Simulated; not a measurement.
# Molecular dynamics of AlH3 (part 1 of 3)

System: AlH3.
Method: RKS PBE-D4/def2-SVP.

It belongs to a series of runs on one base structure; here: dynamics from the highest image of the converged band. Figures and captions count atoms from 1; the log counts them from 0 in places.

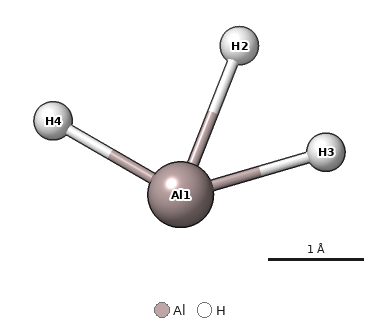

*The structure as given in the input (ball-and-stick view, seen at a tilt; atoms are numbered from 1 in the order of the input). Sticks mark near contacts.*

Bond lengths as drawn: Al–H 1.59 to 1.80 Å.

### Input file
```yaml
crystal:
  periodic: [false, false, false]
  atoms:
    - { symbol: Al, position_ang: [0.399408, 0.000746, -0.55461] }
    - { symbol: H, position_ang: [0.544255, -0.000887, 1.243191] }
    - { symbol: H, position_ang: [1.749467, 0.000463, 0.301776] }
    - { symbol: H, position_ang: [-1.12393, -0.000321, -0.084257] }
basis:
  gaussian: { orbitals: def2-SVP }
hamiltonian:
  xc: pbe
  dispersion: d4
md:
  timestep: 0.5
  n_steps: 200
  ensemble: nve
  temperature: 300.0
  initial_velocities: maxwell_boltzmann
  seed: 8795
```

Launched with:
```bash
dft run input.yaml --threads 1 --pin off --max-ram 2048MiB --backend cpu --events-out ev --progress --plain --runs-dir out
```

### Output
```
Engine: dft, aarch64-unknown-linux-gnu
Functional definition: PBE
  parameter kappa = 0.804
  parameter beta = 0.06672455060314922
  exchange = pbe_x(kappa = kappa, mu = beta*pi^2/3)
  correlation = pbe_c(beta = beta)
367 factors; their error is unknown
mean field evaluation 1: about -6633.1011 eV, gradient 2.1e1 eV
mean field evaluation 2: about -6627.2752 eV, gradient 3.3e1 eV
mean field evaluation 4: about -6636.0589 eV, gradient 3.2e0 eV
mean field evaluation 8: about -6636.1053 eV, gradient 8.7e-2 eV
mean field -6636.10533260 eV, -243.8723728593 hartree, gradient 9.2e-6 eV, S^2 0.000000; 0 other end points of the search recorded, 0 dependent functions left out
the calculation of the forces begins
reference -6636.10536385 eV, -243.8723740077 hartree; 8, 8 occupied and 25, 25 virtual orbitals, 367 factors
md step     0: t =     0.00 fs  T =   300.0 K  F+E_penalty+E_count = -6636.13590834 eV  E_kin = 0.077556 eV  conserved = -6636.05835234 eV  (23 SCF iters)
these checks for a lower state are left out or cut short: starts, cluster_reference, orbital_swaps, neighbouring_geometries, increment
367 factors; their error is unknown
mean field evaluation 16: about -6636.1227 eV, gradient 3.9e-1 eV
mean field -6636.10405420 eV, -243.8723258791 hartree, gradient 1.8e-5 eV, S^2 0.000000; 0 other end points of the search recorded, 0 dependent functions left out
the calculation of the forces begins
reference -6636.10408544 eV, -243.8723270269 hartree; 8, 8 occupied and 25, 25 virtual orbitals, 367 factors
md step     1: t =     0.50 fs  T =   296.5 K  F+E_penalty+E_count = -6636.13497730 eV  E_kin = 0.076641 eV  conserved = -6636.05833592 eV  (26 SCF iters)
[... from here on the SCF iterations and repeated set-up lines of each step are left out, up to the last step ...]
md step     2: t =     1.00 fs  T =   286.1 K  F+E_penalty+E_count = -6636.13228120 eV  E_kin = 0.073967 eV  conserved = -6636.05831423 eV  (26 SCF iters)
md step     3: t =     1.50 fs  T =   270.1 K  F+E_penalty+E_count = -6636.12811477 eV  E_kin = 0.069825 eV  conserved = -6636.05829012 eV  (26 SCF iters)
md step     4: t =     2.00 fs  T =   249.7 K  F+E_penalty+E_count = -6636.12281714 eV  E_kin = 0.064551 eV  conserved = -6636.05826619 eV  (25 SCF iters)
md step     5: t =     2.50 fs  T =   226.2 K  F+E_penalty+E_count = -6636.11673383 eV  E_kin = 0.058489 eV  conserved = -6636.05824453 eV  (25 SCF iters)
md step     6: t =     3.00 fs  T =   201.0 K  F+E_penalty+E_count = -6636.11018802 eV  E_kin = 0.051962 eV  conserved = -6636.05822592 eV  (26 SCF iters)
md step     7: t =     3.50 fs  T =   175.1 K  F+E_penalty+E_count = -6636.10346861 eV  E_kin = 0.045259 eV  conserved = -6636.05820982 eV  (27 SCF iters)
md step     8: t =     4.00 fs  T =   149.5 K  F+E_penalty+E_count = -6636.09683445 eV  E_kin = 0.038639 eV  conserved = -6636.05819520 eV  (27 SCF iters)
md step     9: t =     4.50 fs  T =   125.1 K  F+E_penalty+E_count = -6636.09052516 eV  E_kin = 0.032344 eV  conserved = -6636.05818129 eV  (27 SCF iters)
md step    10: t =     5.00 fs  T =   102.9 K  F+E_penalty+E_count = -6636.08476769 eV  E_kin = 0.026599 eV  conserved = -6636.05816823 eV  (27 SCF iters)
md step    11: t =     5.50 fs  T =    83.6 K  F+E_penalty+E_count = -6636.07977314 eV  E_kin = 0.021617 eV  conserved = -6636.05815664 eV  (21 SCF iters)
md step    12: t =     6.00 fs  T =    68.0 K  F+E_penalty+E_count = -6636.07572760 eV  E_kin = 0.017580 eV  conserved = -6636.05814718 eV  (21 SCF iters)
md step    13: t =     6.50 fs  T =    56.6 K  F+E_penalty+E_count = -6636.07278262 eV  E_kin = 0.014642 eV  conserved = -6636.05814028 eV  (20 SCF iters)
md step    14: t =     7.00 fs  T =    49.9 K  F+E_penalty+E_count = -6636.07104901 eV  E_kin = 0.012913 eV  conserved = -6636.05813602 eV  (20 SCF iters)
md step    15: t =     7.50 fs  T =    48.2 K  F+E_penalty+E_count = -6636.07059537 eV  E_kin = 0.012461 eV  conserved = -6636.05813435 eV  (20 SCF iters)
md step    16: t =     8.00 fs  T =    51.5 K  F+E_penalty+E_count = -6636.07144953 eV  E_kin = 0.013315 eV  conserved = -6636.05813498 eV  (20 SCF iters)
md step    17: t =     8.50 fs  T =    59.8 K  F+E_penalty+E_count = -6636.07360300 eV  E_kin = 0.015465 eV  conserved = -6636.05813753 eV  (21 SCF iters)
md step    18: t =     9.00 fs  T =    73.0 K  F+E_penalty+E_count = -6636.07701665 eV  E_kin = 0.018875 eV  conserved = -6636.05814155 eV  (21 SCF iters)
md step    19: t =     9.50 fs  T =    90.8 K  F+E_penalty+E_count = -6636.08162774 eV  E_kin = 0.023481 eV  conserved = -6636.05814649 eV  (25 SCF iters)
md step    20: t =    10.00 fs  T =   113.0 K  F+E_penalty+E_count = -6636.08735858 eV  E_kin = 0.029207 eV  conserved = -6636.05815164 eV  (20 SCF iters)
md step    21: t =    10.50 fs  T =   139.1 K  F+E_penalty+E_count = -6636.09412684 eV  E_kin = 0.035971 eV  conserved = -6636.05815624 eV  (24 SCF iters)
md step    22: t =    11.00 fs  T =   169.0 K  F+E_penalty+E_count = -6636.10185635 eV  E_kin = 0.043697 eV  conserved = -6636.05815979 eV  (24 SCF iters)
md step    23: t =    11.50 fs  T =   202.4 K  F+E_penalty+E_count = -6636.11048422 eV  E_kin = 0.052322 eV  conserved = -6636.05816258 eV  (24 SCF iters)
md step    24: t =    12.00 fs  T =   239.0 K  F+E_penalty+E_count = -6636.11995802 eV  E_kin = 0.061792 eV  conserved = -6636.05816599 eV  (25 SCF iters)
md step    25: t =    12.50 fs  T =   278.7 K  F+E_penalty+E_count = -6636.13021942 eV  E_kin = 0.072047 eV  conserved = -6636.05817205 eV  (26 SCF iters)
md step    26: t =    13.00 fs  T =   321.1 K  F+E_penalty+E_count = -6636.14118019 eV  E_kin = 0.082998 eV  conserved = -6636.05818211 eV  (26 SCF iters)
md step    27: t =    13.50 fs  T =   365.6 K  F+E_penalty+E_count = -6636.15270560 eV  E_kin = 0.094510 eV  conserved = -6636.05819595 eV  (25 SCF iters)
md step    28: t =    14.00 fs  T =   411.6 K  F+E_penalty+E_count = -6636.16461776 eV  E_kin = 0.106406 eV  conserved = -6636.05821173 eV  (25 SCF iters)
md step    29: t =    14.50 fs  T =   458.4 K  F+E_penalty+E_count = -6636.17672036 eV  E_kin = 0.118494 eV  conserved = -6636.05822676 eV  (25 SCF iters)
md step    30: t =    15.00 fs  T =   505.2 K  F+E_penalty+E_count = -6636.18883774 eV  E_kin = 0.130602 eV  conserved = -6636.05823535 eV  (25 SCF iters, 3 dispersion substeps)
md step    31: t =    15.50 fs  T =   551.7 K  F+E_penalty+E_count = -6636.20085861 eV  E_kin = 0.142621 eV  conserved = -6636.05823773 eV  (25 SCF iters, 3 dispersion substeps)
md step    32: t =    16.00 fs  T =   597.8 K  F+E_penalty+E_count = -6636.21278567 eV  E_kin = 0.154555 eV  conserved = -6636.05823112 eV  (25 SCF iters, 3 dispersion substeps)
md step    33: t =    16.50 fs  T =   644.3 K  F+E_penalty+E_count = -6636.22478124 eV  E_kin = 0.166569 eV  conserved = -6636.05821226 eV  (25 SCF iters, 3 dispersion substeps)
md step    34: t =    17.00 fs  T =   692.5 K  F+E_penalty+E_count = -6636.23721231 eV  E_kin = 0.179033 eV  conserved = -6636.05817890 eV  (25 SCF iters, 3 dispersion substeps)
md step    35: t =    17.50 fs  T =   744.8 K  F+E_penalty+E_count = -6636.25068538 eV  E_kin = 0.192556 eV  conserved = -6636.05812958 eV  (25 SCF iters, 3 dispersion substeps)
md step    36: t =    18.00 fs  T =   804.6 K  F+E_penalty+E_count = -6636.26606619 eV  E_kin = 0.208002 eV  conserved = -6636.05806443 eV  (26 SCF iters, 3 dispersion substeps)
md step    37: t =    18.50 fs  T =   876.1 K  F+E_penalty+E_count = -6636.28447480 eV  E_kin = 0.226489 eV  conserved = -6636.05798572 eV  (26 SCF iters, 3 dispersion substeps)
md step    38: t =    19.00 fs  T =   964.5 K  F+E_penalty+E_count = -6636.30724802 eV  E_kin = 0.249350 eV  conserved = -6636.05789817 eV  (26 SCF iters, 3 dispersion substeps)
md step    39: t =    19.50 fs  T =  1075.6 K  F+E_penalty+E_count = -6636.33586518 eV  E_kin = 0.278056 eV  conserved = -6636.05780894 eV  (26 SCF iters, 3 dispersion substeps)
md step    40: t =    20.00 fs  T =  1215.0 K  F+E_penalty+E_count = -6636.37183879 eV  E_kin = 0.314112 eV  conserved = -6636.05772688 eV  (23 SCF iters, 3 dispersion substeps)
md step    41: t =    20.50 fs  T =  1388.4 K  F+E_penalty+E_count = -6636.41658052 eV  E_kin = 0.358919 eV  conserved = -6636.05766139 eV  (26 SCF iters, 3 dispersion substeps)
md step    42: t =    21.00 fs  T =  1600.0 K  F+E_penalty+E_count = -6636.47126087 eV  E_kin = 0.413640 eV  conserved = -6636.05762122 eV  (26 SCF iters, 3 dispersion substeps)
md step    43: t =    21.50 fs  T =  1853.1 K  F+E_penalty+E_count = -6636.53668311 eV  E_kin = 0.479070 eV  conserved = -6636.05761271 eV  (25 SCF iters, 3 dispersion substeps)
md step    44: t =    22.00 fs  T =  2149.0 K  F+E_penalty+E_count = -6636.61319349 eV  E_kin = 0.555554 eV  conserved = -6636.05763926 eV  (24 SCF iters, 3 dispersion substeps)
md step    45: t =    22.50 fs  T =  2487.0 K  F+E_penalty+E_count = -6636.70063737 eV  E_kin = 0.642936 eV  conserved = -6636.05770136 eV  (25 SCF iters, 3 dispersion substeps)
md step    46: t =    23.00 fs  T =  2864.6 K  F+E_penalty+E_count = -6636.79836097 eV  E_kin = 0.740564 eV  conserved = -6636.05779747 eV  (25 SCF iters, 3 dispersion substeps)
md step    47: t =    23.50 fs  T =  3277.6 K  F+E_penalty+E_count = -6636.90524601 eV  E_kin = 0.847321 eV  conserved = -6636.05792471 eV  (24 SCF iters, 3 dispersion substeps)
md step    48: t =    24.00 fs  T =  3720.0 K  F+E_penalty+E_count = -6637.01976212 eV  E_kin = 0.961682 eV  conserved = -6636.05807979 eV  (24 SCF iters, 3 dispersion substeps)
md step    49: t =    24.50 fs  T =  4184.5 K  F+E_penalty+E_count = -6637.14002441 eV  E_kin = 1.081766 eV  conserved = -6636.05825884 eV  (23 SCF iters, 3 dispersion substeps)
md step    50: t =    25.00 fs  T =  4662.7 K  F+E_penalty+E_count = -6637.26385378 eV  E_kin = 1.205397 eV  conserved = -6636.05845689 eV  (24 SCF iters, 3 dispersion substeps)
md step    51: t =    25.50 fs  T =  5145.4 K  F+E_penalty+E_count = -6637.38884706 eV  E_kin = 1.330180 eV  conserved = -6636.05866671 eV  (24 SCF iters, 3 dispersion substeps)
md step    52: t =    26.00 fs  T =  5622.7 K  F+E_penalty+E_count = -6637.51247015 eV  E_kin = 1.453591 eV  conserved = -6636.05887927 eV  (24 SCF iters, 3 dispersion substeps)
md step    53: t =    26.50 fs  T =  6085.0 K  F+E_penalty+E_count = -6637.63217300 eV  E_kin = 1.573088 eV  conserved = -6636.05908496 eV  (24 SCF iters, 3 dispersion substeps)
md step    54: t =    27.00 fs  T =  6522.7 K  F+E_penalty+E_count = -6637.74551318 eV  E_kin = 1.686239 eV  conserved = -6636.05927465 eV  (24 SCF iters, 3 dispersion substeps)
md step    55: t =    27.50 fs  T =  6927.2 K  F+E_penalty+E_count = -6637.85027288 eV  E_kin = 1.790831 eV  conserved = -6636.05944171 eV  (24 SCF iters, 3 dispersion substeps)
md step    56: t =    28.00 fs  T =  7291.4 K  F+E_penalty+E_count = -6637.94454692 eV  E_kin = 1.884964 eV  conserved = -6636.05958257 eV  (24 SCF iters, 3 dispersion substeps)
md step    57: t =    28.50 fs  T =  7609.1 K  F+E_penalty+E_count = -6638.02679250 eV  E_kin = 1.967097 eV  conserved = -6636.05969551 eV  (24 SCF iters, 3 dispersion substeps)
md step    58: t =    29.00 fs  T =  7875.9 K  F+E_penalty+E_count = -6638.09584807 eV  E_kin = 2.036067 eV  conserved = -6636.05978154 eV  (23 SCF iters, 3 dispersion substeps)
md step    59: t =    29.50 fs  T =  8088.6 K  F+E_penalty+E_count = -6638.15091749 eV  E_kin = 2.091074 eV  conserved = -6636.05984307 eV  (22 SCF iters, 3 dispersion substeps)
md step    60: t =    30.00 fs  T =  8245.6 K  F+E_penalty+E_count = -6638.19153189 eV  E_kin = 2.131649 eV  conserved = -6636.05988320 eV  (21 SCF iters, 3 dispersion substeps)
md step    61: t =    30.50 fs  T =  8345.9 K  F+E_penalty+E_count = -6638.21749809 eV  E_kin = 2.157592 eV  conserved = -6636.05990601 eV  (22 SCF iters, 3 dispersion substeps)
md step    62: t =    31.00 fs  T =  8389.8 K  F+E_penalty+E_count = -6638.22883577 eV  E_kin = 2.168920 eV  conserved = -6636.05991590 eV  (22 SCF iters, 5 dispersion substeps)
md step    63: t =    31.50 fs  T =  8377.7 K  F+E_penalty+E_count = -6638.22571684 eV  E_kin = 2.165801 eV  conserved = -6636.05991584 eV  (22 SCF iters, 5 dispersion substeps)
md step    64: t =    32.00 fs  T =  8310.8 K  F+E_penalty+E_count = -6638.20841491 eV  E_kin = 2.148506 eV  conserved = -6636.05990890 eV  (22 SCF iters, 5 dispersion substeps)
md step    65: t =    32.50 fs  T =  8190.4 K  F+E_penalty+E_count = -6638.17726713 eV  E_kin = 2.117371 eV  conserved = -6636.05989652 eV  (22 SCF iters, 3 dispersion substeps)
md step    66: t =    33.00 fs  T =  8017.9 K  F+E_penalty+E_count = -6638.13265477 eV  E_kin = 2.072775 eV  conserved = -6636.05987949 eV  (22 SCF iters, 3 dispersion substeps)
md step    67: t =    33.50 fs  T =  7794.9 K  F+E_penalty+E_count = -6638.07500438 eV  E_kin = 2.015147 eV  conserved = -6636.05985696 eV  (22 SCF iters, 3 dispersion substeps)
md step    68: t =    34.00 fs  T =  7523.5 K  F+E_penalty+E_count = -6638.00481042 eV  E_kin = 1.944983 eV  conserved = -6636.05982697 eV  (22 SCF iters, 3 dispersion substeps)
md step    69: t =    34.50 fs  T =  7206.0 K  F+E_penalty+E_count = -6637.92267564 eV  E_kin = 1.862889 eV  conserved = -6636.05978662 eV  (22 SCF iters, 3 dispersion substeps)
md step    70: t =    35.00 fs  T =  6845.2 K  F+E_penalty+E_count = -6637.82936390 eV  E_kin = 1.769632 eV  conserved = -6636.05973238 eV  (22 SCF iters, 3 dispersion substeps)
md step    71: t =    35.50 fs  T =  6445.1 K  F+E_penalty+E_count = -6637.72585810 eV  E_kin = 1.666197 eV  conserved = -6636.05966094 eV  (22 SCF iters, 3 dispersion substeps)
md step    72: t =    36.00 fs  T =  6010.5 K  F+E_penalty+E_count = -6637.61341201 eV  E_kin = 1.553842 eV  conserved = -6636.05956993 eV  (22 SCF iters, 3 dispersion substeps)
md step    73: t =    36.50 fs  T =  5547.5 K  F+E_penalty+E_count = -6637.49358492 eV  E_kin = 1.434127 eV  conserved = -6636.05945814 eV  (23 SCF iters, 3 dispersion substeps)
md step    74: t =    37.00 fs  T =  5063.1 K  F+E_penalty+E_count = -6637.36824579 eV  E_kin = 1.308918 eV  conserved = -6636.05932821 eV  (23 SCF iters, 3 dispersion substeps)
md step    75: t =    37.50 fs  T =  4565.8 K  F+E_penalty+E_count = -6637.23952562 eV  E_kin = 1.180340 eV  conserved = -6636.05918588 eV  (23 SCF iters, 3 dispersion substeps)
md step    76: t =    38.00 fs  T =  4064.2 K  F+E_penalty+E_count = -6637.10972311 eV  E_kin = 1.050685 eV  conserved = -6636.05903856 eV  (23 SCF iters, 3 dispersion substeps)
md step    77: t =    38.50 fs  T =  3567.6 K  F+E_penalty+E_count = -6636.98118530 eV  E_kin = 0.922292 eV  conserved = -6636.05889322 eV  (23 SCF iters, 3 dispersion substeps)
md step    78: t =    39.00 fs  T =  3084.7 K  F+E_penalty+E_count = -6636.85620131 eV  E_kin = 0.797448 eV  conserved = -6636.05875321 eV  (22 SCF iters, 3 dispersion substeps)
md step    79: t =    39.50 fs  T =  2623.9 K  F+E_penalty+E_count = -6636.73694690 eV  E_kin = 0.678327 eV  conserved = -6636.05862000 eV  (23 SCF iters, 3 dispersion substeps)
md step    80: t =    40.00 fs  T =  2193.2 K  F+E_penalty+E_count = -6636.62547624 eV  E_kin = 0.566982 eV  conserved = -6636.05849396 eV  (22 SCF iters, 3 dispersion substeps)
md step    81: t =    40.50 fs  T =  1800.1 K  F+E_penalty+E_count = -6636.52374582 eV  E_kin = 0.465372 eV  conserved = -6636.05837360 eV  (23 SCF iters, 3 dispersion substeps)
md step    82: t =    41.00 fs  T =  1452.2 K  F+E_penalty+E_count = -6636.43367383 eV  E_kin = 0.375420 eV  conserved = -6636.05825351 eV  (22 SCF iters, 3 dispersion substeps)
md step    83: t =    41.50 fs  T =  1157.1 K  F+E_penalty+E_count = -6636.35725908 eV  E_kin = 0.299137 eV  conserved = -6636.05812161 eV  (23 SCF iters, 3 dispersion substeps)
md step    84: t =    42.00 fs  T =   923.8 K  F+E_penalty+E_count = -6636.29678039 eV  E_kin = 0.238819 eV  conserved = -6636.05796128 eV  (23 SCF iters, 3 dispersion substeps)
md step    85: t =    42.50 fs  T =   763.1 K  F+E_penalty+E_count = -6636.25504458 eV  E_kin = 0.197288 eV  conserved = -6636.05775650 eV  (23 SCF iters, 3 dispersion substeps)
md step    86: t =    43.00 fs  T =   688.9 K  F+E_penalty+E_count = -6636.23559133 eV  E_kin = 0.178089 eV  conserved = -6636.05750248 eV  (24 SCF iters, 3 dispersion substeps)
md step    87: t =    43.50 fs  T =   717.5 K  F+E_penalty+E_count = -6636.24271464 eV  E_kin = 0.185500 eV  conserved = -6636.05721495 eV  (24 SCF iters, 3 dispersion substeps)
md step    88: t =    44.00 fs  T =   867.4 K  F+E_penalty+E_count = -6636.28117175 eV  E_kin = 0.224236 eV  conserved = -6636.05693559 eV  (23 SCF iters, 3 dispersion substeps)
md step    89: t =    44.50 fs  T =  1155.7 K  F+E_penalty+E_count = -6636.35549769 eV  E_kin = 0.298764 eV  conserved = -6636.05673382 eV  (23 SCF iters, 3 dispersion substeps)
md step    90: t =    45.00 fs  T =  1594.6 K  F+E_penalty+E_count = -6636.46892327 eV  E_kin = 0.412225 eV  conserved = -6636.05669798 eV  (24 SCF iters, 3 dispersion substeps)
md step    91: t =    45.50 fs  T =  2186.0 K  F+E_penalty+E_count = -6636.62204393 eV  E_kin = 0.565131 eV  conserved = -6636.05691298 eV  (24 SCF iters, 3 dispersion substeps)
```

Cost: the PBE-D4/def2-SVP dynamics run behind this (4 atoms in its input) took 91 s on one thread of Arm Neoverse V1, with a peak memory of 0.076 GiB. The host was shared, so the time is rough. The program was a development build.
